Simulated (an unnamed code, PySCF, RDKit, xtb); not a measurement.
# C4H8Be: a search for the lowest isomer

Task: start from the formula C4H8Be, draw up candidate structures, narrow them down in stages, and characterise the one that lies lowest at 200 K.

Plan: many cheap relaxations first (GFN2-xTB), then density-functional screening, relaxation at B3LYP/6-31G*, vibrations and a final energy. The numbers are computed, not measured.

12 further runs of the same task are left out: 12 set aside as unsound or not needed.

**1. Possible bonding patterns**

All bonding patterns within simple valence rules are listed by program: one Lewis structure each, at most two rings and one unusual centre or charged pair. O–O, O–halogen and N–halogen bonds and N–N–N chains are not drawn. That gives 74 candidates.

c024 [CH][Be][CH2]CC (triplet); c038 [BeH][C]([CH])(C)C; c040 [BeH][CH]1CCC1; c071 [CH3][Be-]1[CH+][C@@H]1C; c088 C[C@@H]1[Be][C@@H]1C; c100 [Be]1[CH2]CC[CH2]1; c129 [CH3][Be][C]CC (triplet); c131 C[CH+][Be-]1[CH2][CH2]1; c135 C=C[CH2][Be][CH3]; c155 [CH3][Be]/[CH]=C/C; c175 [CH][CH2][Be][CH2]C (triplet); c205 [CH3][Be][CH2][C]C; c245 [BeH][CH2]CC[CH] (triplet); c296 [BeH][CH2]C([CH])C; c313 [BeH][CH2]C[C]C; c323 [CH][CH2][Be][CH2]C; c327 [CH][Be][CH](C)C (triplet); c338 C[C][Be][CH2]C (triplet); c345 [CH2+][Be-]1[CH2][C@@H]1C; c362 [CH3][Be][CH2][C]C (triplet); c365 [BeH][C@H](C)[C]C; c414 [BeH][C]CCC; c426 C[C@H]1[Be][C@@H]1C; c432 C=[CH][Be][CH2]C; c437 [BeH][C@H](C)[C]C (triplet); c455 [BeH][CH2]C([CH])C (triplet); c461 [CH]C[CH2][Be][CH3]; c465 [BeH][C@H](C)C[CH]; c477 [CH3][Be][CH]1CC1; c504 C=[C](C)[Be][CH3]; c522 [CH]C[CH2][Be][CH3] (triplet); c536 [BeH][CH]=C(C)C; c537 [BeH]/[C](C)=C/C; c538 [BeH][C@H]([CH])CC; c550 C=[C+][Be-]([CH3])[CH3]; c561 [BeH][C@H]1C[C@@H]1C; c563 C[C@@H]1[Be][CH2]C1; c569 [CH3][Be-]1[CH+]C[CH2]1; c580 [BeH][C]C(C)C (triplet); c595 [BeH][CH2]C(=C)C; and 34 more.

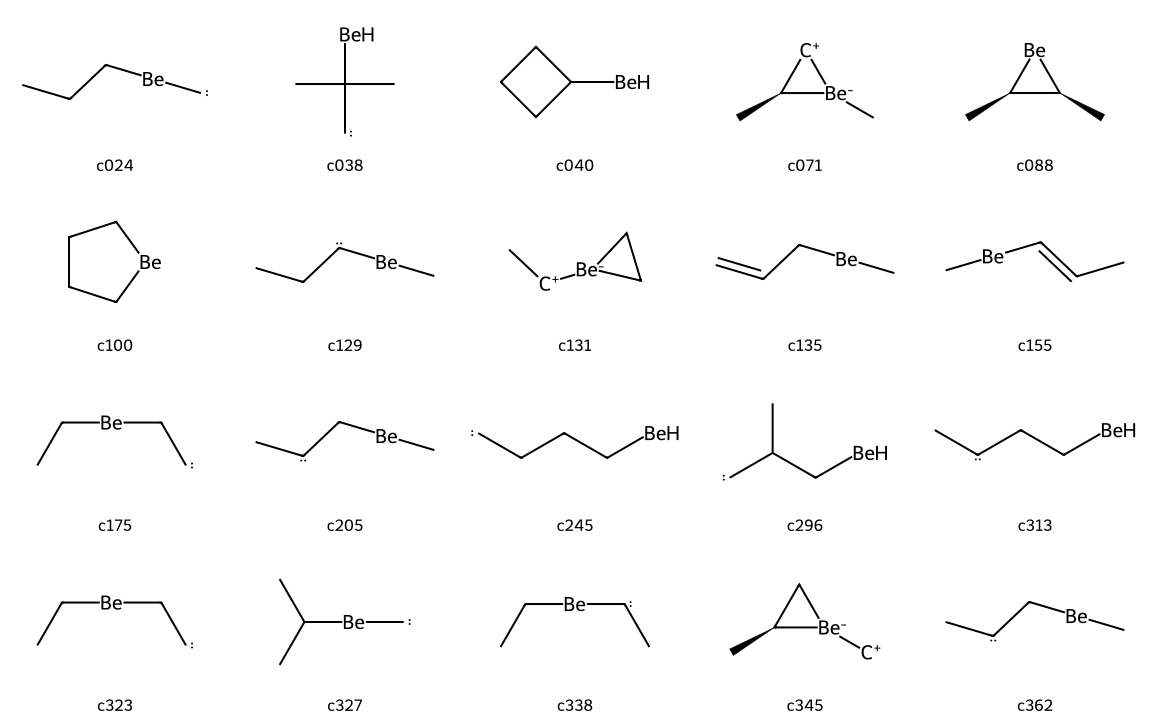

Structural formulas of the candidates (the first 20).

Candidates are built by distance geometry, with a force field where one applies, in up to four conformers (letters a to d).

**2. Search with GFN2-xTB**

All 145 starts are relaxed the same way. One of them, c824c (enumerated, embedded by distance geometry and UFF), in full:

Contents of start.xyz:

```xyz
13
c824c
C      0.999674    -0.254497     1.343614
C     -0.019513     0.676404     2.610487
C      2.062183     0.552530     1.349480
C      3.058198     0.064830     0.296286
Be    -0.146070    -0.079027    -0.283940
H     -0.078632    -0.164387    -0.645355
H      1.298161    -1.203501     1.452489
H     -0.113503     1.449265     2.166359
H     -0.904438    -0.151516     2.473030
H      0.443362     0.299702     3.336754
H      2.862027     0.946047     2.242478
H      1.932135     1.771966     0.985933
H      2.427841     0.412117    -0.695938
```

Command:

```console
$ xtb start.xyz --gfn 2 --opt --uhf 2
```

The program printed (excerpt; [...] marks lines left out):

```text
* xtb version 6.7.1
[...]
          :  # basis functions                  28          :
[...]
          :  # electrons                        26          :
[...]
          :  Hamiltonian                  GFN2-xTB          :
[...]
          :  net charge                          0          :
          :  unpaired electrons                  2          :
[...]
   *** convergence criteria satisfied after 80 iterations ***
[...]
   *** GEOMETRY OPTIMIZATION CONVERGED AFTER 42 ITERATIONS ***
[...]
   *** convergence criteria satisfied after 3 iterations ***
[...]
         ::                     SUMMARY                     ::
         :::::::::::::::::::::::::::::::::::::::::::::::::::::
         :: total energy             -13.169822322304 Eh    ::
         :: gradient norm              0.000434300376 Eh/a0 ::
         :: HOMO-LUMO gap              4.862112092318 eV    ::
         ::.................................................::
         :: SCC energy               -13.363173540965 Eh    ::
         :: -> isotropic ES           -0.038040867428 Eh    ::
         :: -> anisotropic ES          0.005852608223 Eh    ::
         :: -> anisotropic XC         -0.000967148116 Eh    ::
         :: -> dispersion             -0.006818188919 Eh    ::
         :: repulsion energy           0.193351218661 Eh    ::
         :: add. restraining           0.000000000000 Eh    ::
         :: total charge              -0.000000000000 e     ::
         :::::::::::::::::::::::::::::::::::::::::::::::::::::
[...]
        14        1.0000           -0.2993454              -8.1456 (HOMO)
        15                         -0.1206660              -3.2835 (LUMO)
[...]
          | TOTAL ENERGY              -13.169822322304 Eh   |
          | GRADIENT NORM               0.000434300376 Eh/α |
          | HOMO-LUMO GAP               4.862112092318 eV   |
           -------------------------------------------------
[...]
```

**3. What the search left**

131 of the 145 relaxations converged; 51 ended on a minimum already found. 80 distinct structures remain, the lowest 22 here:

| label | start | SMILES after | spin | energy (kcal/mol) | note |
| --- | --- | --- | --- | --- | --- |
| c595b | drawn | [CH3][C]12[CH2][BeH]1[CH2]2 ‡ | singlet | 0.0 | bonds changed |
| c990a | drawn | [H]1[CH2][CH]2[CH]3[CH2][BeH]123 ‡ | singlet | 0.3 | bonds changed |
| c596a | drawn | [CH3][CH]1[BeH]2[CH2][CH]21 ‡ | singlet | 3.8 | bonds changed |
| c626a | drawn | [BeH][C@@H]1C[C@@H]1C | singlet | 5.7 |  |
| c040a | drawn | [BeH]1[CH]2[CH2][CH2][CH2]12 ‡ | singlet | 6.3 |  |
| c536a | drawn | [BeH][CH]=C(C)C | singlet | 6.5 |  |
| c753a | drawn | [BeH][C]1(C)CC1 | singlet | 7.2 |  |
| c296a | drawn | [BeH][CH]1[CH2][CH]1[CH3] ‡ | singlet | 7.3 | bonds changed |
| c561a | drawn | [BeH][C@H]1C[C@@H]1C | singlet | 7.3 |  |
| c811a | drawn | [BeH]/[C](C)=C\C | singlet | 7.9 |  |
| c836b | drawn | [BeH][CH2]C1CC1 | singlet | 8.6 | bonds changed |
| c855b | drawn | [BeH]1[CH2][CH]2[CH2][CH2]12 ‡ | singlet | 8.9 | bonds changed |
| c537a | drawn | [BeH]/[C](C)=C/C | singlet | 10.3 |  |
| c365b | drawn | [BeH][C]([CH3])[CH][CH3] ‡ | singlet | 10.4 | bonds changed |
| c612b | drawn | [BeH]/[CH]=C\CC | singlet | 11.0 |  |
| c538a | drawn | [BeH][CH][CH][CH2][CH3] ‡ | singlet | 12.3 | bonds changed |
| c679b | drawn | [BeH][C](=C)CC | singlet | 12.5 | bonds changed |
| c679a | drawn | [BeH][C](=C)CC | singlet | 12.6 | bonds changed |
| c611a | drawn | [BeH][C](=C)CC | singlet | 12.6 |  |
| c657a | drawn | [CH2][CH]1[BeH][CH2][CH2]1 ‡ | singlet | 12.6 | bonds changed |
| c465b | drawn | [BeH2].[CH3][CH]1[CH][CH]1 ‡ | singlet | 23.8 | loosely bound |
| c296b | drawn | [CH3][C]12[BeH2][CH2]1[CH]2 ‡ | singlet | 26.3 | bonds changed |

‡ marks the bonded skeleton alone, with all bonds drawn single: no Lewis structure was assigned that passes a check against the bond lengths.

GFN2-xTB has no spin polarisation, so it can't rank spin states and is rough for open shells.

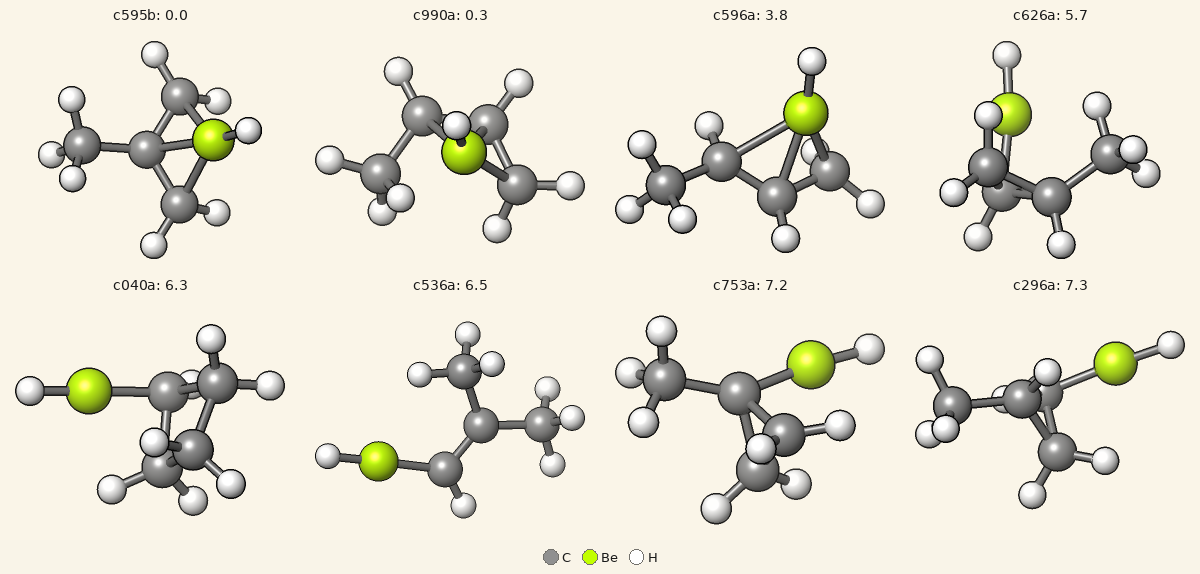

The 8 lowest minima that did not fall apart, with their GFN2-xTB energies in kcal/mol.

**4. Second filter: single points**

A choice of the minima (the low ones first, few conformers of a pattern, up to a cap) and the lowest that fell apart get a single point at r2SCAN-D4/def2-SVP on the tight-binding geometry, and one at HF/STO-3G for comparison. The lowest singlets are also tried as triplets at the same geometry (label ending in t). Within 30 kcal/mol but not screened, among others: c679b, c679a, c611a, c657a, c465b, c296b. The first, c595b:

Contents of input.yaml:

```yaml
crystal:
  periodic: [false, false, false]
  atoms:
    - {symbol: C, position_ang: [0.627377, -0.918318, -1.400242]}
    - {symbol: C, position_ang: [0.952437, -0.237784, -0.219420]}
    - {symbol: C, position_ang: [0.009638, -0.215625, 0.812316]}
    - {symbol: C, position_ang: [2.095908, 0.724727, -0.207070]}
    - {symbol: Be, position_ang: [-0.731710, 0.216978, -0.843534]}
    - {symbol: H, position_ang: [-1.751428, 0.816867, -1.307602]}
    - {symbol: H, position_ang: [0.113399, -1.865628, -1.288510]}
    - {symbol: H, position_ang: [1.365163, -0.942874, -2.188327]}
    - {symbol: H, position_ang: [0.264738, 0.300093, 1.725790]}
    - {symbol: H, position_ang: [-0.540303, -1.131429, 0.992413]}
    - {symbol: H, position_ang: [2.987404, 0.211526, 0.160151]}
    - {symbol: H, position_ang: [1.899589, 1.569502, 0.451155]}
    - {symbol: H, position_ang: [2.313321, 1.097944, -1.206816]}
basis:
  gaussian:
    orbitals: def2-SVP
hamiltonian:
  xc: r2scan
  dispersion: d4
scf:
  lower_state_search: off
```

Command:

```console
$ dft run input.yaml --threads 2 --pin off --max-ram 4350MiB --events-out events.jsonl --progress --plain --runs-dir runs
```

The program printed (excerpt; [...] marks lines left out):

```text
Warning: RAYON_NUM_THREADS=2 ignored (pool sized by the plan → 2); use --threads N
Functional definition: r2SCAN
  name "r2SCAN"
[...]
1230 factors; their error is unknown
[...]
mean field -4672.18149616 eV, -171.6995030655 hartree, gradient 6.2e-6 eV, S^2 0.000000; 0 other end points of the search recorded, 0 dependent functions left out
reference -4672.18150966 eV, -171.6995035615 hartree; 18, 18 occupied and 87, 87 virtual orbitals, 1230 factors
Total energy: -4672.24526766 eV, -171.7018466250 hartree
Checks for a lower state left out: stability, starts, cluster_reference, orbital_swaps, neighbouring_geometries, increment
```

Run time: 1.6 s. Hardware: 2 threads of Arm Neoverse V2, shared host.

Relative energies in kcal/mol, each column from its lowest structure that stays in one piece:

| label | SMILES | spin | GFN2-xTB | HF/STO-3G | r2SCAN-D4/def2-SVP |
| --- | --- | --- | --- | --- | --- |
| c536a | [BeH][CH]=C(C)C | singlet | 6.5 | 0.0 | 0.0 |
| c595b | [CH3][C]12[CH2][BeH]1[CH2]2 ‡ | singlet | 0.0 | 9.0 | 2.9 |
| c538a | [BeH][CH][CH][CH2][CH3] ‡ | singlet | 12.3 | 2.8 | 4.1 |
| c811a | [BeH]/[C](C)=C\C | singlet | 7.9 | 2.9 | 4.1 |
| c612b | [BeH]/[CH]=C\CC | singlet | 11.0 | 4.2 | 5.0 |
| c596a | [CH3][CH]1[BeH]2[CH2][CH]21 ‡ | singlet | 3.8 | 9.9 | 5.5 |
| c365b | [BeH][C]([CH3])[CH][CH3] ‡ | singlet | 10.4 | 5.7 | 5.7 |
| c537a | [BeH]/[C](C)=C/C | singlet | 10.3 | 5.5 | 5.8 |
| c990a | [H]1[CH2][CH]2[CH]3[CH2][BeH]123 ‡ | singlet | 0.3 | 18.1 | 7.2 |
| c561a | [BeH][C@H]1C[C@@H]1C | singlet | 7.3 | 9.8 | 13.6 |
| c296a | [BeH][CH]1[CH2][CH]1[CH3] ‡ | singlet | 7.3 | 11.5 | 14.5 |
| c626a | [BeH][C@@H]1C[C@@H]1C | singlet | 5.7 | 16.4 | 16.6 |
| c855b | [BeH]1[CH2][CH]2[CH2][CH2]12 ‡ | singlet | 8.9 | 19.2 | 17.6 |
| c753a | [BeH][C]1(C)CC1 | singlet | 7.2 | 16.0 | 17.7 |
| c040a | [BeH]1[CH]2[CH2][CH2][CH2]12 ‡ | singlet | 6.3 | 7.1 | 22.5 |
| c836b | [BeH][CH2]C1CC1 | singlet | 8.6 | 32.6 | 27.5 |
| c595bt | [CH3][C]12[CH2][BeH]1[CH2]2 ‡ | triplet | – | – | 82.3 |
| c536at | [BeH][CH]=C(C)C | triplet | – | – | 86.4 |
| c538at | [BeH][CH][CH][CH2][CH3] ‡ | triplet | – | – | 91.7 |
| c775b | [Be][CH2].[CH2]1[CH2][CH2]1 ‡ | singlet | 97.9 | 136.5 | 103.6 |

‡ marks the bonded skeleton alone, with all bonds drawn single: no Lewis structure was assigned that passes a check against the bond lengths.

Measured from c536a, GFN2-xTB misplaces c836b by 25 kcal/mol against r2SCAN-D4/def2-SVP, so minima dropped on its energies alone could hide the lowest isomer.

**5. Refinement at B3LYP/6-31G***

6 candidates are relaxed at B3LYP/6-31G* (chosen among the lowest in one piece). The first, c536a:

Contents of input.yaml:

```yaml
crystal:
  periodic: [false, false, false]
  atoms:
    - symbol: C
      position_ang: [0.541762, -1.278298, -0.818964]
    - symbol: C
      position_ang: [0.988907, -0.099320, -0.373565]
    - symbol: C
      position_ang: [0.045898, 1.001362, 0.017261]
    - symbol: C
      position_ang: [2.441093, 0.256329, -0.213508]
    - symbol: Be
      position_ang: [-1.136190, -1.467235, -0.929076]
    - symbol: H
      position_ang: [-2.403596, -1.630224, -1.025446]
    - symbol: H
      position_ang: [1.341250, -1.978277, -1.061533]
    - symbol: H
      position_ang: [0.225709, 1.893096, -0.584298]
    - symbol: H
      position_ang: [0.189951, 1.276289, 1.062752]
    - symbol: H
      position_ang: [-0.988338, 0.688865, -0.121956]
    - symbol: H
      position_ang: [3.085287, -0.572551, -0.498032]
    - symbol: H
      position_ang: [2.654685, 0.523988, 0.822393]
    - symbol: H
      position_ang: [2.690403, 1.119452, -0.832786]
basis:
  gaussian:
    orbitals: 6-31G_st_-spherical.json
hamiltonian:
  xc: {name: B3LYP}
scf:
  lower_state_search: "off"
relax:
  f_tol: 0.003
```

The basis set 6-31G* is read from a file made from the Basis Set Exchange's data (not shown).

Command:

```console
$ dft run input.yaml --threads 2 --pin off --max-ram 4350MiB --events-out events.jsonl --progress --plain --runs-dir runs
```

The program printed:

```text
Warning: RAYON_NUM_THREADS=2 ignored (pool sized by the plan → 2); use --threads N
The last accepted step is kept in runs//last_step.txt (removed where the run ends without a failure and the disk answers)
Functional definition: B3LYP
  name "B3LYP"
  parameter a0 = 0.2
  parameter ax = 0.72
  parameter ac = 0.81
  exchange = (1 - a0 - ax)*slater_x + ax*b88_x + a0*exact_x
  correlation = (1 - ac)*vwn_rpa_c + ac*lyp_c
these checks for a lower state are left out or cut short: stability, starts, cluster_reference, orbital_swaps, neighbouring_geometries, increment
1085 factors; integrals over basis functions are off by at most 3.9e-4 eV
mean field evaluation 1: about -4670.9254 eV, gradient 5.7e1 eV
mean field evaluation 2: about -4665.9839 eV, gradient 6.9e1 eV
mean field evaluation 4: about -4679.1624 eV, gradient 4.7e0 eV
mean field evaluation 8: about -4679.2839 eV, gradient 4.5e-1 eV
mean field evaluation 16: about -4679.2845 eV, gradient 1.0e-5 eV
mean field -4679.28453856 eV, -171.9605350591 hartree, gradient 1.5e-6 eV, S^2 0.000000; 0 other end points of the search recorded, 0 dependent functions left out
the calculation of the forces begins
reference -4679.28477244 eV, -171.9605436541 hartree; 18, 18 occupied and 68, 68 virtual orbitals, 1085 factors
relax step   1: F+E_penalty+E_count = -4679.28453856 eV  Δ(F+E_penalty+E_count) = +0.000e0 eV  max|allowed force component| = 1.459e0 eV/Å  Δτ_max = 0.0000 Å  (16 SCF iters, accepted)
these checks for a lower state are left out or cut short: stability, starts, cluster_reference, orbital_swaps, neighbouring_geometries, increment
1085 factors; integrals over basis functions are off by at most 4.0e-4 eV
mean field -4679.36414466 eV, -171.9634605295 hartree, gradient 1.6e-6 eV, S^2 0.000000; 0 other end points of the search recorded, 0 dependent functions left out
the calculation of the forces begins
reference -4679.36437861 eV, -171.9634691270 hartree; 18, 18 occupied and 68, 68 virtual orbitals, 1085 factors
relax step   2: F+E_penalty+E_count = -4679.36414466 eV  Δ(F+E_penalty+E_count) = -7.961e-2 eV  max|allowed force component| = 4.408e-1 eV/Å  Δτ_max = 0.0722 Å  (20 SCF iters, accepted)
these checks for a lower state are left out or cut short: stability, starts, cluster_reference, orbital_swaps, neighbouring_geometries, increment
1085 factors; integrals over basis functions are off by at most 4.1e-4 eV
mean field evaluation 32: about -4679.3754 eV, gradient 1.3e-6 eV
mean field -4679.37538893 eV, -171.9638737488 hartree, gradient 1.7e-6 eV, S^2 0.000000; 0 other end points of the search recorded, 0 dependent functions left out
the calculation of the forces begins
reference -4679.37562300 eV, -171.9638823504 hartree; 18, 18 occupied and 68, 68 virtual orbitals, 1085 factors
relax step   3: F+E_penalty+E_count = -4679.37538893 eV  Δ(F+E_penalty+E_count) = -1.124e-2 eV  max|allowed force component| = 1.180e-1 eV/Å  Δτ_max = 0.0638 Å  (20 SCF iters, accepted)
[... 5 lines left out ...]
relax step   4: F+E_penalty+E_count = -4679.37864026 eV  Δ(F+E_penalty+E_count) = -3.251e-3 eV  max|allowed force component| = 1.422e-1 eV/Å  Δτ_max = 0.0602 Å  (20 SCF iters, accepted)
[... 5 lines left out ...]
relax step   5: F+E_penalty+E_count = -4679.33682030 eV  Δ(F+E_penalty+E_count) = +4.182e-2 eV  max|allowed force component| = 1.468e0 eV/Å  Δτ_max = 0.1999 Å  (20 SCF iters, rejected (line search))
[... 5 lines left out ...]
relax step   6: F+E_penalty+E_count = -4679.38163406 eV  Δ(F+E_penalty+E_count) = -2.994e-3 eV  max|allowed force component| = 3.614e-2 eV/Å  Δτ_max = 0.0884 Å  (20 SCF iters, accepted)
[... 5 lines left out ...]
relax step   7: F+E_penalty+E_count = -4679.38186977 eV  Δ(F+E_penalty+E_count) = -2.357e-4 eV  max|allowed force component| = 1.365e-2 eV/Å  Δτ_max = 0.0365 Å  (20 SCF iters, accepted)
[... 6 lines left out ...]
relax step   8: F+E_penalty+E_count = -4679.38188863 eV  Δ(F+E_penalty+E_count) = -1.887e-5 eV  max|allowed force component| = 8.441e-3 eV/Å  Δτ_max = 0.0028 Å  (13 SCF iters, accepted)
[... 5 lines left out ...]
relax step   9: F+E_penalty+E_count = -4679.38190330 eV  Δ(F+E_penalty+E_count) = -1.467e-5 eV  max|allowed force component| = 3.883e-3 eV/Å  Δτ_max = 0.0016 Å  (13 SCF iters, accepted)
these checks for a lower state are left out or cut short: stability, starts, cluster_reference, orbital_swaps, neighbouring_geometries, increment
1085 factors; integrals over basis functions are off by at most 4.1e-4 eV
mean field -4679.38190419 eV, -171.9641131799 hartree, gradient 1.2e-6 eV, S^2 0.000000; 0 other end points of the search recorded, 0 dependent functions left out
the calculation of the forces begins
reference -4679.38214036 eV, -171.9641218592 hartree; 18, 18 occupied and 68, 68 virtual orbitals, 1085 factors
relax step  10: F+E_penalty+E_count = -4679.38190419 eV  Δ(F+E_penalty+E_count) = -8.818e-7 eV  max|allowed force component| = 5.432e-4 eV/Å  Δτ_max = 0.0009 Å  (12 SCF iters, accepted)
Total energy: -4679.38214036 eV, -171.9641218592 hartree
Atom 0 at     0.482702    -1.237860    -0.808306 Å, force     0.000108     0.000052    -0.000060 eV/Å
Atom 1 at     0.965944    -0.055849    -0.358836 Å, force     0.000288     0.000211     0.000039 eV/Å
Atom 2 at     0.068686     1.091780     0.048285 Å, force    -0.000030    -0.000027    -0.000026 eV/Å
Atom 3 at     2.441778     0.237251    -0.218414 Å, force    -0.000074    -0.000194    -0.000058 eV/Å
Atom 4 at    -1.126970    -1.611016    -0.981527 Å, force    -0.000543    -0.000009    -0.000107 eV/Å
Atom 5 at    -2.415423    -1.919243    -1.123814 Å, force     0.000269     0.000051     0.000086 eV/Å
Atom 6 at     1.255511    -1.972120    -1.064537 Å, force    -0.000031    -0.000232     0.000052 eV/Å
Atom 7 at     0.276990     1.987978    -0.552773 Å, force     0.000012    -0.000035    -0.000007 eV/Å
Atom 8 at     0.241111     1.374965     1.096097 Å, force     0.000073     0.000028    -0.000020 eV/Å
Atom 9 at    -0.995456     0.852889    -0.063686 Å, force    -0.000057    -0.000157     0.000007 eV/Å
Atom 10 at     3.057139    -0.614914    -0.521174 Å, force    -0.000025     0.000007    -0.000039 eV/Å
Atom 11 at     2.694719     0.494227     0.820171 Å, force    -0.000059     0.000044     0.000121 eV/Å
Atom 12 at     2.730090     1.105387    -0.828245 Å, force     0.000070     0.000262     0.000013 eV/Å
Dipole moment:     0.254031     0.191252     0.076503 e Å
Checks for a lower state left out: stability, starts, cluster_reference, orbital_swaps, neighbouring_geometries, increment
```

Run time: 16 s. Hardware: 2 threads of Arm Neoverse V2, shared host.

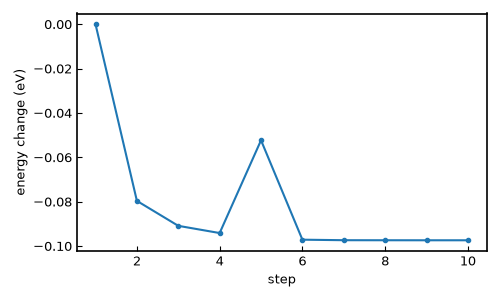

Energy along the run, all evaluated steps.

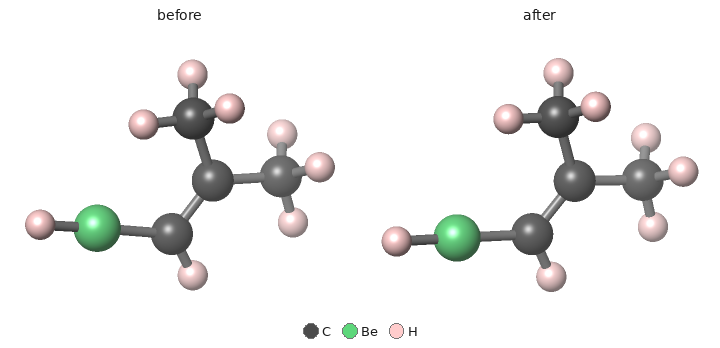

Before and after, at one scale.

After the run. Bond lengths: C1–C2 1.354 Å, C2–C3 1.513 Å, C2–C4 1.511 Å, C1–Be5 1.661 Å, Be5–H6 1.332 Å, C1–H7 1.096 Å, C3–H8 1.099 Å, C3–H9 1.099 Å, C3–H10 1.096 Å, C4–H11 1.094 Å, C4–H12 1.099 Å, C4–H13 1.099 Å. Some angles: C1–C2–C3 122.7°, C1–C2–C4 123.3°, C3–C2–C4 114.0°, C2–C1–Be5 125.2°, C2–C1–H7 114.3°, Be5–C1–H7 120.5°, C2–C3–H8 111.0°, C2–C3–H9 111.0°, C2–C3–H10 112.5°, C2–C4–H11 111.9°.

(Part 1 of 3 ends here.)
